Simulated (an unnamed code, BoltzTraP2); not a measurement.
**ScRhN2 (invented, alpha-NaFeO2 type): deformation potentials from strained cells**

Wanted: volume and shear deformation potentials of ScRhN2 (invented, alpha-NaFeO2 type), with elastic constants from the same runs. The cell was relaxed beforehand at this level; its volume lies 1.6 % under that of the starting entry.

Method: DFT PBEsol, scalar-relativistic, plane waves, PAW, in the unnamed code.

## Step 1: The structure

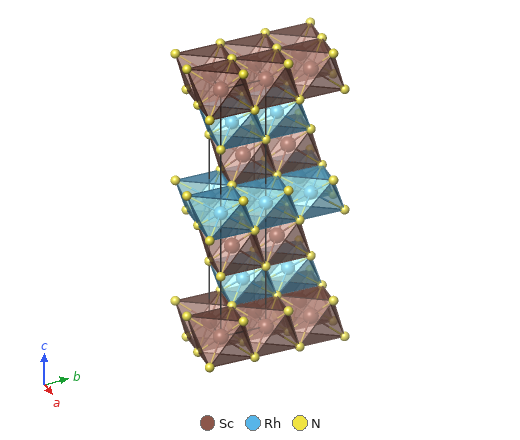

The starting structure, seen slightly off an axis (scandium brown, rhodium blue, nitrogen yellow). 1×2×1 cells are drawn. This picture shows the conventional cell, with its axes. Some periodic images of atoms are drawn too.

## Step 2: Tight relaxation

The runs that follow take small differences, which need a base closer to rest than an ordinary relaxation gives.

File input.yaml:

```yaml
crystal:
  lattice:
    - [1.5937746849, 0.9201662433, 4.5548259308]
    - [-1.5937746849, 0.9201662433, 4.5548259308]
    - [0.0, -1.8403324867, 4.5548259308]
  atoms:
    - { symbol: Sc, position: [1.0, 0.0, 0.0] }
    - { symbol: Rh, position: [0.5, 0.5, 0.5] }
    - { symbol: "N", position: [0.2436459777, 0.2436459777, 0.2436459777] }
    - { symbol: "N", position: [0.7563540223, 0.7563540223, 0.7563540223] }
kpoints:
  mp_grid: { grid: [15, 15, 15] }
hamiltonian:
  xc: pbesol
scf:
  occupations: { method: fixed }
output:
  forces: true
  stress: true
  eigenvalues: true
relax:
  adjacent_minimum: "off"
  f_tol: 0.001
  max_steps: 60
  cell: { stress_tol: 0.01 }
```

Launch:

```sh
$ dft run input.yaml --threads 2 --pin off --max-ram 5120MiB --backend cpu --events-out ev --progress --plain --runs-dir out
```

Numbers of over 12 decimals in the logs are rounded to 6 here.

The program printed:

```text
[...]
cell:  # Å, volume = 40.0796 Å³
    - [1.593846, 0.920207, 4.554496]
    - [-1.593846, 0.920207, 4.554496]
    - [0, -1.840415, 4.554496]
  atoms:
    - { symbol: Sc, position: [1.0, 0.0, -5.551115123125783e-17] }
    - { symbol: Rh, position: [0.5, 0.5, 0.500000] }
    - { symbol: N, position: [0.243639, 0.243639, 0.243639] }
    - { symbol: N, position: [0.756361, 0.756361, 0.756361] }
[key lines of the parts left out:]
SCF converged after 6 iterations
Free energy (F): -9210.615840 eV
Fermi energy:    17.228601 eV
P = ⅓ Tr σ = -0.0009 GPa (-0.009 kbar)
```

It took 11 s on 2 threads of AMD EPYC 9R45, shared host; peak memory 0.61 GiB.

Little changed from the start: no atom moved by 0.005 Å and no cell edge by 0.1 %.

This step gave:

* free energy: -9210.6158 eV
* pressure: -9.00e-4 GPa
* energy per atom: -2302.6540 eV
* volume per atom: 10.02 Å³
* VBM k: 0.2667, 0.2667, 0.4667
* CBM k: 0, 0, 0
* gap on the ground-state mesh: 0.5400 eV
* direct gap on the ground-state mesh: 0.7405 eV

## Step 3: Effective masses

The curvature is taken from levels at small steps around each extremum, in 13 directions and at two step lengths.

File input.yaml:

```yaml
crystal:
  lattice:
    - [1.5938457753, 0.9202072874, 4.5544962148]
    - [-1.5938457753, 0.9202072874, 4.5544962148]
    - [0.0, -1.8404145748, 4.5544962147]
  atoms:
    - { symbol: Sc, position: [1.0, 0.0, 0.0] }
    - { symbol: Rh, position: [0.5, 0.5, 0.5] }
    - { symbol: "N", position: [0.2436385682, 0.2436385682, 0.2436385682] }
    - { symbol: "N", position: [0.7563614318, 0.7563614318, 0.7563614318] }
kpoints:
  mp_grid: { grid: [15, 15, 15] }
hamiltonian:
  xc: pbesol
scf:
  occupations: { method: gaussian, width: 0.01 }
  n_extra_bands: 10
output:
  eigenvalues: true
  eigenstates:
    kpoints:
      - [0.0, 0.0, 0.0]
      - [0.002029347, -0.002029347, 0.0]
      - [0.001171644, 0.001171644, -0.002343289]
      - [0.005798965, 0.005798965, 0.005798965]
      - [0.002263443, -0.000606488, -0.001656955]
      - [0.000606488, -0.002263443, 0.001656955]
      - [0.005535453, 0.002665522, 0.004100487]
      - [-0.002665522, -0.005535453, -0.004100487]
      [... 257 more points cut here ...]
checkpoint:
  read: start.run
  write: ck
  compress: false
  write_wavefunctions: false
  write_every: 100000
```

The program printed:

```text
Warning: checkpoint.read: basis.xc_grid differs: saved 2, current 1 (points along each axis for each point of the dense box; where the key is left out runs that use forces, runs that use the stress, dielectric runs by a finite field, finite-displacement phonons, runs of phonons.displacement_patterns under a GGA or a meta-GGA, phonons by method: dfpt, dielectric runs by the response, runs on support functions, runs on [...]
[...]
--- Band table (eV; the first three rows and the last of 344) ---
  k-point 0: bands = [... 15 lower, 15.6868, 15.6868, 16.2377, 16.4542, 17.7686, 17.7686, 20.4942, 20.4942, ... 6 higher]
  k-point 1: bands = [... 15 lower, 15.3874, 15.8324, 16.1190, 16.4658, 17.8345, 18.2430, 20.3606, 20.4952, ... 6 higher]
  k-point 2: bands = [... 15 lower, 14.8350, 15.8928, 16.0789, 16.7286, 18.0374, 18.8100, 20.1898, 20.5230, ... 6 higher]
  k-point 343: bands = [... 15 lower, 13.7469, 14.7537, 14.8804, 16.5803, 19.2580, 19.5389, 19.5638, 20.2751, ... 6 higher]
[key lines of the parts left out:]
SCF converged after 6 iterations
Free energy (F): -9210.615837 eV
Fermi energy:    17.498717 eV
```

It took 4.8 s on 2 threads; peak memory 0.63 GiB; 9.3 s of CPU time.

Numbers from this step:

* gap: 0.4979 eV
* least direct gap at the extrema: 0.7341 eV

Principal masses from central differences at 0.008 and 0.03 1/Å; none where several bands meet, where no mass tensor could be fitted or where the gap at the point is too small for a parabola; further search points (duplicates, points on the flank of a listed extremum, points without a mass tensor) are left out. Band extrema:

| band | point | k1 | k2 | k3 | valleys in the zone | degeneracy | E - E_VBM (eV) | direct gap there (eV) | m1 (m_e) | m2 (m_e) | m3 (m_e) | DOS mass of one valley (m_e) | conductivity mass (m_e) | non-parabolicity (1/eV) |
| --- | --- | --- | --- | --- | --- | --- | --- | --- | --- | --- | --- | --- | --- | --- |
| conduction | Γ | 0 | 0 | 0 | 1 | 2 | 0.4979 | 1.314 | - | - | - | - | - | - |
| conduction | (0.07,0.07,0.19) | 0.0668 | 0.0668 | 0.1895 | 6 | 1 | 0.5715 | 1.002 | 0.146 | 0.168 | 24.1 | 0.839 | 0.234 | - |
| valence | (0.26,0.26,0.49) | 0.2634 | 0.2634 | 0.4946 | 6 | 1 | 0 | 0.7341 | 0.254 | 0.404 | 1.17 | 0.493 | 0.413 | - |
| valence | Γ-S_0 0.66 | 0 | 0.2276 | -0.2276 | 6 | 1 | -0.274 | 1.849 | 0.347 | 1.31 | 3.22 | 1.14 | 0.759 | - |

The refined gap is 0.498 eV, 42 meV under the value on the ground-state mesh, which misses an extremum.

## Step 4: Strained cell: uniform, +0.5 %

Uniform scaling of the cell gives the volume potentials and the stiffness against it.

The cell differs from the one that the last finished run ended in (a 4.912 → 4.937 Å, b 4.912 → 4.937 Å, c 4.912 → 4.937 Å).

File input.yaml:

```yaml
crystal:
  lattice:
    - [1.6018150042, 0.9248083238, 4.5772686958]
    - [-1.6018150042, 0.9248083238, 4.5772686958]
    - [0.0, -1.8496166477, 4.5772686958]
  atoms:
    - { symbol: Sc, position: [1.0, 0.0, 0.0] }
    - { symbol: Rh, position: [0.5, 0.5, 0.5] }
    - { symbol: "N", position: [0.2436385682, 0.2436385682, 0.2436385682] }
    - { symbol: "N", position: [0.7563614318, 0.7563614318, 0.7563614318] }
kpoints:
  mp_grid: { grid: [12, 12, 12] }
hamiltonian:
  xc: pbesol
scf:
  occupations: { method: gaussian, width: 0.01 }
  n_extra_bands: 8
output:
  forces: true
  stress: true
  eigenvalues: true
  eigenstates:
    kpoints:
      - [0.0, 0.0, 0.0]
      - [-0.013977209, -0.013977209, -0.024474769]
      - [-0.013977209, -0.024474769, -0.013977209]
      - [-0.024474769, -0.013977209, -0.013977209]
      - [-0.066826624, -0.066826624, -0.189539766]
      - [-0.066826624, -0.189539766, -0.066826624]
      - [-0.189539766, -0.066826624, -0.066826624]
      - [-0.263367529, -0.263367529, -0.494647274]
      - [-0.263367529, -0.494647274, -0.263367529]
      - [-0.494647274, -0.263367529, -0.263367529]
  write_potential: true
  volumetric_format: npy
relax:
  adjacent_minimum: "off"
  f_tol: 0.002
  max_steps: 30
```

The program printed:

```text
[...]
--- Relaxed structure (3 steps of the walk, 3 accepted, 0 SCFs on fresh bases) ---
  F+E_penalty+E_count = -9210.60812362 eV   max|allowed force component| = 2.307e-6 eV/Å
  atoms:
    - { symbol: Sc, position: [1.000000, 0.0, 0.0] }
    - { symbol: Rh, position: [0.5, 0.5, 0.500000] }
    - { symbol: N, position: [0.243535, 0.243535, 0.243535] }
    - { symbol: N, position: [0.756465, 0.756465, 0.756465] }
[key lines of the parts left out:]
SCF converged after 6 iterations
Free energy (F): -9210.608124 eV
Fermi energy:    17.193084 eV
P = ⅓ Tr σ = -3.9752 GPa (-39.752 kbar)
```

Run time: 6.2 s. Hardware: 2 threads; peak memory 0.55 GiB.

No atom moved by 0.005 Å in the relaxation.

From the run's Fermi level; bands 1 to 19 are filled. Levels at the listed points:

| k1 | k2 | k3 | band 17 (eV) | band 18 (eV) | band 19 (eV) | band 20 (eV) | band 21 (eV) | band 22 (eV) |
| --- | --- | --- | --- | --- | --- | --- | --- | --- |
| 0 | 0 | 0 | -1.794 | -1.256 | -1.035 | 0.2579 | 0.2579 | 2.935 |
| -0.014 | -0.014 | -0.0245 | -1.791 | -1.263 | -1.04 | 0.261 | 0.2918 | 2.931 |
| -0.014 | -0.0245 | -0.014 | -1.791 | -1.263 | -1.04 | 0.261 | 0.2918 | 2.931 |
| -0.0245 | -0.014 | -0.014 | -1.791 | -1.263 | -1.04 | 0.261 | 0.2918 | 2.931 |
| -0.0668 | -0.0668 | -0.1895 | -1.646 | -1.352 | -0.6617 | 0.3291 | 1.239 | 2.759 |
| -0.0668 | -0.1895 | -0.0668 | -1.646 | -1.352 | -0.6617 | 0.3291 | 1.239 | 2.759 |
| -0.1895 | -0.0668 | -0.0668 | -1.646 | -1.352 | -0.6617 | 0.3291 | 1.239 | 2.759 |
| -0.2634 | -0.2634 | -0.4946 | -2.22 | -1.298 | -0.2433 | 0.4866 | 0.8934 | 2.855 |
| -0.2634 | -0.4946 | -0.2634 | -2.22 | -1.298 | -0.2433 | 0.4866 | 0.8934 | 2.855 |
| -0.4946 | -0.2634 | -0.2634 | -2.22 | -1.298 | -0.2433 | 0.4866 | 0.8934 | 2.855 |

The pressure is -3.98 GPa.

## Step 5: Strained cell: uniform, -0.5 %

The opposite sign, so that central differences cancel the even orders.

The cell differs from the one that the last finished run ended in (a 4.937 → 4.888 Å, b 4.937 → 4.888 Å, c 4.937 → 4.888 Å).

input.yaml, as its differences from that of step 4:

```diff
@@ -2,5 +2,5 @@
   lattice:
-    - [1.6018150042, 0.9248083238, 4.5772686958]
-    - [-1.6018150042, 0.9248083238, 4.5772686958]
-    - [0.0, -1.8496166477, 4.5772686958]
+    - [1.5858765464, 0.915606251, 4.5317237337]
+    - [-1.5858765464, 0.915606251, 4.5317237337]
+    - [0.0, -1.831212502, 4.5317237337]
   atoms:
```

The program printed:

```text
[...]
Crystal: 4 atoms, lattice volume = 39.481 Å³
Basis set: ecut = 420 eV, 783 PW (Γ), FFT grids on a1−a2, a2, −a2+a3, exchange–correlation on 48×72×48 points (8 copies of the dense FFT grid, shifted against one another)
Bands: 27, of which v1, the nominal top of the filled ones, is band 19 counted from 1 (18 counted from 0)
Symmetry: 12 space group operations
[...]
--- Relaxed structure (3 steps of the walk, 3 accepted, 0 SCFs on fresh bases) ---
  F+E_penalty+E_count = -9210.60785887 eV   max|allowed force component| = 3.958e-6 eV/Å
  atoms:
    - { symbol: Sc, position: [1.0, 0.0, 5.551115123125783e-17] }
    - { symbol: Rh, position: [0.5, 0.5, 0.5] }
    - { symbol: N, position: [0.243740, 0.243740, 0.243740] }
    - { symbol: N, position: [0.756260, 0.756260, 0.756260] }
[key lines of the parts left out:]
SCF converged after 6 iterations
Free energy (F): -9210.607859 eV
Fermi energy:    17.838383 eV
P = ⅓ Tr σ = 4.2727 GPa (42.727 kbar)
```

Elapsed: 5.8 s, on 2 threads; peak memory 0.54 GiB; 11 s of CPU time.

No atom moved by 0.005 Å in the relaxation.

From the run's Fermi level; bands 1 to 19 are filled. Levels at the listed points:

| k1 | k2 | k3 | band 17 (eV) | band 18 (eV) | band 19 (eV) | band 20 (eV) | band 21 (eV) | band 22 (eV) |
| --- | --- | --- | --- | --- | --- | --- | --- | --- |
| 0 | 0 | 0 | -1.858 | -1.294 | -1.082 | 0.2532 | 0.2532 | 3.028 |
| -0.014 | -0.014 | -0.0245 | -1.855 | -1.302 | -1.086 | 0.2564 | 0.2888 | 3.023 |
| -0.014 | -0.0245 | -0.014 | -1.855 | -1.302 | -1.086 | 0.2564 | 0.2888 | 3.023 |
| -0.0245 | -0.014 | -0.014 | -1.855 | -1.302 | -1.086 | 0.2564 | 0.2888 | 3.023 |
| -0.0668 | -0.0668 | -0.1895 | -1.706 | -1.398 | -0.6822 | 0.3295 | 1.298 | 2.838 |
| -0.0668 | -0.1895 | -0.0668 | -1.706 | -1.398 | -0.6822 | 0.3295 | 1.298 | 2.838 |
| -0.1895 | -0.0668 | -0.0668 | -1.706 | -1.398 | -0.6822 | 0.3295 | 1.298 | 2.838 |
| -0.2634 | -0.2634 | -0.4946 | -2.298 | -1.339 | -0.2401 | 0.4974 | 0.9766 | 2.934 |
| -0.2634 | -0.4946 | -0.2634 | -2.298 | -1.339 | -0.2401 | 0.4974 | 0.9766 | 2.934 |
| -0.4946 | -0.2634 | -0.2634 | -2.298 | -1.339 | -0.2401 | 0.4974 | 0.9766 | 2.934 |

The pressure is 4.27 GPa.

## Step 6: Strained cell: along x, +0.5 %

A stretch along x gives the potentials and stresses for that axis.

input.yaml, as its differences from that of step 5:

```diff
@@ -2,5 +2,5 @@
   lattice:
-    - [1.5858765464, 0.915606251, 4.5317237337]
-    - [-1.5858765464, 0.915606251, 4.5317237337]
-    - [0.0, -1.831212502, 4.5317237337]
+    - [1.6018150042, 0.9202072874, 4.5544962148]
+    - [-1.6018150042, 0.9202072874, 4.5544962148]
+    - [0.0, -1.8404145748, 4.5544962147]
   atoms:
```

The program printed:

```text
[...]
Crystal: 4 atoms, lattice volume = 40.280 Å³
Basis set: ecut = 420 eV, 811 PW (Γ), FFT grids on a1−a2, a2, −a2+a3, exchange–correlation on 48×72×48 points (8 copies of the dense FFT grid, shifted against one another)
Bands: 27, of which v1, the nominal top of the filled ones, is band 19 counted from 1 (18 counted from 0)
Symmetry: 4 space group operations
[...]
--- Relaxed structure (3 steps of the walk, 3 accepted, 0 SCFs on fresh bases) ---
  F+E_penalty+E_count = -9210.61410702 eV   max|allowed force component| = 1.219e-4 eV/Å
  atoms:
    - { symbol: Sc, position: [1.0, 0.0, 0.0] }
    - { symbol: Rh, position: [0.5, 0.5, 0.5] }
    - { symbol: N, position: [0.243389, 0.243389, 0.243945] }
    - { symbol: N, position: [0.756611, 0.756611, 0.756055] }
[key lines of the parts left out:]
SCF converged after 6 iterations
Free energy (F): -9210.614107 eV
Fermi energy:    17.404168 eV
P = ⅓ Tr σ = -1.4304 GPa (-14.304 kbar)
```

It took 14 s on 2 threads; peak memory 0.75 GiB.

Hardly anything moved in the relaxation; the energy changed by under 0.2 meV an atom.

From the run's Fermi level; bands 1 to 19 are filled. Levels at the listed points:

| k1 | k2 | k3 | band 17 (eV) | band 18 (eV) | band 19 (eV) | band 20 (eV) | band 21 (eV) | band 22 (eV) |
| --- | --- | --- | --- | --- | --- | --- | --- | --- |
| 0 | 0 | 0 | -1.803 | -1.257 | -1.041 | 0.2522 | 0.2711 | 2.963 |
| -0.014 | -0.014 | -0.0245 | -1.824 | -1.265 | -1.045 | 0.2555 | 0.3052 | 2.959 |
| -0.014 | -0.0245 | -0.014 | -1.803 | -1.263 | -1.047 | 0.2667 | 0.2943 | 2.959 |
| -0.0245 | -0.014 | -0.014 | -1.803 | -1.263 | -1.047 | 0.2667 | 0.2943 | 2.959 |
| -0.0668 | -0.0668 | -0.1895 | -1.658 | -1.375 | -0.6495 | 0.3268 | 1.271 | 2.783 |
| -0.0668 | -0.1895 | -0.0668 | -1.649 | -1.366 | -0.6727 | 0.3365 | 1.256 | 2.79 |
| -0.1895 | -0.0668 | -0.0668 | -1.649 | -1.366 | -0.6727 | 0.3365 | 1.256 | 2.79 |
| -0.2634 | -0.2634 | -0.4946 | -2.232 | -1.32 | -0.2379 | 0.4902 | 0.9386 | 2.891 |
| -0.2634 | -0.4946 | -0.2634 | -2.231 | -1.315 | -0.2522 | 0.4919 | 0.9104 | 2.878 |
| -0.4946 | -0.2634 | -0.2634 | -2.231 | -1.315 | -0.2522 | 0.4919 | 0.9104 | 2.878 |

## Step 7: Strained cell: along x, -0.5 %

The opposite sign, so that central differences cancel the even orders.

input.yaml, as its differences from that of step 6:

```diff
@@ -2,4 +2,4 @@
   lattice:
-    - [1.6018150042, 0.9202072874, 4.5544962148]
-    - [-1.6018150042, 0.9202072874, 4.5544962148]
+    - [1.5858765464, 0.9202072874, 4.5544962148]
+    - [-1.5858765464, 0.9202072874, 4.5544962148]
     - [0.0, -1.8404145748, 4.5544962147]
```

The program printed:

```text
[...]
Crystal: 4 atoms, lattice volume = 39.879 Å³
Basis set: ecut = 420 eV, 791 PW (Γ), FFT grids on a1−a2, a2, −a2+a3, exchange–correlation on 48×72×48 points (8 copies of the dense FFT grid, shifted against one another)
Bands: 27, of which v1, the nominal top of the filled ones, is band 19 counted from 1 (18 counted from 0)
Symmetry: 4 space group operations
[...]
--- Relaxed structure (3 steps of the walk, 3 accepted, 0 SCFs on fresh bases) ---
  F+E_penalty+E_count = -9210.61409387 eV   max|allowed force component| = 5.838e-5 eV/Å
  atoms:
    - { symbol: Sc, position: [1.0, -5.551115123125783e-17, 0.0] }
    - { symbol: Rh, position: [0.5, 0.5, 0.5] }
    - { symbol: N, position: [0.243888, 0.243888, 0.243316] }
    - { symbol: N, position: [0.756112, 0.756112, 0.756684] }
[key lines of the parts left out:]
SCF converged after 6 iterations
Free energy (F): -9210.614094 eV
Fermi energy:    17.620441 eV
P = ⅓ Tr σ = 1.4821 GPa (14.821 kbar)
```

Wall time 14 s (2 threads); peak memory 0.74 GiB.

Hardly anything moved in the relaxation; the energy changed by under 0.2 meV an atom.

From the run's Fermi level; bands 1 to 19 are filled. Levels at the listed points:

| k1 | k2 | k3 | band 17 (eV) | band 18 (eV) | band 19 (eV) | band 20 (eV) | band 21 (eV) | band 22 (eV) |
| --- | --- | --- | --- | --- | --- | --- | --- | --- |
| 0 | 0 | 0 | -1.822 | -1.292 | -1.073 | 0.2422 | 0.2616 | 2.982 |
| -0.014 | -0.014 | -0.0245 | -1.819 | -1.298 | -1.08 | 0.2647 | 0.2774 | 2.978 |
| -0.014 | -0.0245 | -0.014 | -1.832 | -1.3 | -1.077 | 0.2486 | 0.2934 | 2.978 |
| -0.0245 | -0.014 | -0.014 | -1.832 | -1.3 | -1.077 | 0.2486 | 0.2934 | 2.978 |
| -0.0668 | -0.0668 | -0.1895 | -1.692 | -1.372 | -0.6925 | 0.3344 | 1.267 | 2.815 |
| -0.0668 | -0.1895 | -0.0668 | -1.701 | -1.381 | -0.6694 | 0.3239 | 1.282 | 2.808 |
| -0.1895 | -0.0668 | -0.0668 | -1.701 | -1.381 | -0.6694 | 0.3239 | 1.282 | 2.808 |
| -0.2634 | -0.2634 | -0.4946 | -2.284 | -1.314 | -0.2441 | 0.4962 | 0.9321 | 2.9 |
| -0.2634 | -0.4946 | -0.2634 | -2.285 | -1.319 | -0.2295 | 0.4933 | 0.9618 | 2.913 |
| -0.4946 | -0.2634 | -0.2634 | -2.285 | -1.319 | -0.2295 | 0.4933 | 0.9618 | 2.913 |

## Step 8: Strained cell: along z, +0.5 %

A stretch along z gives the potentials and stresses for that axis.

input.yaml, as its differences from that of step 7:

```diff
@@ -2,5 +2,5 @@
   lattice:
-    - [1.5858765464, 0.9202072874, 4.5544962148]
-    - [-1.5858765464, 0.9202072874, 4.5544962148]
-    - [0.0, -1.8404145748, 4.5544962147]
+    - [1.5938457753, 0.9202072874, 4.5772686958]
+    - [-1.5938457753, 0.9202072874, 4.5772686958]
+    - [0.0, -1.8404145748, 4.5772686958]
   atoms:
```

The program printed:

```text
[...]
Crystal: 4 atoms, lattice volume = 40.280 Å³
Basis set: ecut = 420 eV, 795 PW (Γ), FFT grids on a1−a2, a2, −a2+a3, exchange–correlation on 48×72×48 points (8 copies of the dense FFT grid, shifted against one another)
Bands: 27, of which v1, the nominal top of the filled ones, is band 19 counted from 1 (18 counted from 0)
Symmetry: 12 space group operations
[...]
--- Relaxed structure (2 steps of the walk, 2 accepted, 0 SCFs on fresh bases) ---
  F+E_penalty+E_count = -9210.61453640 eV   max|allowed force component| = 8.315e-4 eV/Å
  atoms:
    - { symbol: Sc, position: [1.0, -5.551115123125783e-17, 0.0] }
    - { symbol: Rh, position: [0.500000, 0.500000, 0.500000] }
    - { symbol: N, position: [0.243652, 0.243652, 0.243652] }
    - { symbol: N, position: [0.756348, 0.756348, 0.756348] }
[key lines of the parts left out:]
SCF converged after 7 iterations
Free energy (F): -9210.614536 eV
Fermi energy:    17.409616 eV
P = ⅓ Tr σ = -1.1914 GPa (-11.914 kbar)
```

Run time: 4.2 s. Hardware: 2 threads; peak memory 0.54 GiB; 8 s of CPU time.

From the run's Fermi level; bands 1 to 19 are filled. Levels at the listed points:

| k1 | k2 | k3 | band 17 (eV) | band 18 (eV) | band 19 (eV) | band 20 (eV) | band 21 (eV) | band 22 (eV) |
| --- | --- | --- | --- | --- | --- | --- | --- | --- |
| 0 | 0 | 0 | -1.816 | -1.293 | -1.07 | 0.2463 | 0.2463 | 2.952 |
| -0.014 | -0.014 | -0.0245 | -1.812 | -1.3 | -1.075 | 0.2494 | 0.2807 | 2.948 |
| -0.014 | -0.0245 | -0.014 | -1.812 | -1.3 | -1.075 | 0.2494 | 0.2807 | 2.948 |
| -0.0245 | -0.014 | -0.014 | -1.812 | -1.3 | -1.075 | 0.2494 | 0.2807 | 2.948 |
| -0.0668 | -0.0668 | -0.1895 | -1.694 | -1.363 | -0.6763 | 0.3212 | 1.252 | 2.779 |
| -0.0668 | -0.1895 | -0.0668 | -1.694 | -1.363 | -0.6763 | 0.3212 | 1.252 | 2.779 |
| -0.1895 | -0.0668 | -0.0668 | -1.694 | -1.363 | -0.6763 | 0.3212 | 1.252 | 2.779 |
| -0.2634 | -0.2634 | -0.4946 | -2.276 | -1.301 | -0.2331 | 0.4873 | 0.9224 | 2.877 |
| -0.2634 | -0.4946 | -0.2634 | -2.276 | -1.301 | -0.2331 | 0.4873 | 0.9224 | 2.877 |
| -0.4946 | -0.2634 | -0.2634 | -2.276 | -1.301 | -0.2331 | 0.4873 | 0.9224 | 2.877 |

(Part 1 of 2 ends here.)

[Launcher and loader lines and one remark on files are left out of these logs.]

[Logs are printed without paths, hosts, clocks, repeated set-up lines and the standing remarks that a program may print on its own settings, such as how far it seeks lower states.]

[Hosts, paths, dates, database ids (printed as entryN), source tags and the programs' standing remarks are cut or masked in the printed files.]
